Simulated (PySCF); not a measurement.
```xyz
10
charge 0, multiplicity 1
C    -1.3204   -0.3370   -0.0804
N    -0.1446    0.5532    0.0239
Si    1.3958    0.0229   -0.0332
H    -1.3959   -1.2105    0.6132
H    -1.3513   -0.9183   -1.0048
H    -2.3463    0.0927    0.0073
H    -0.3241    1.3772   -0.4799
H     1.5925   -1.0647   -1.0132
H     1.5438   -0.5432    1.4249
H     2.1865    1.3417   -0.0834
```

Geometry: a frame of a GFN2-xTB molecular-dynamics simulation, not a minimum.

Describe the molecule in this file.

Formula CH7NSi. Its SMILES string is `CN[SiH3]`. It has no ring. Among its groups: Si–H bond, Si–N bond. Coordination, clear cases only: 1 C tetrahedral; 1 Si tetrahedral.

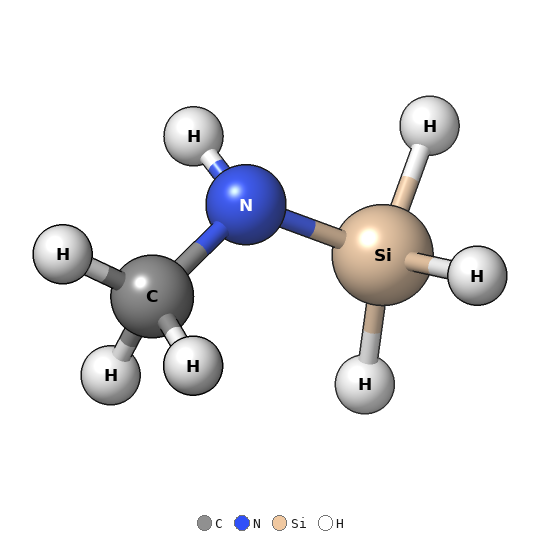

The PBE0/pcSseg-1 NMR shielding run behind this (10 atoms in its input) needed 12 s of wall time on one thread (processor not recorded).
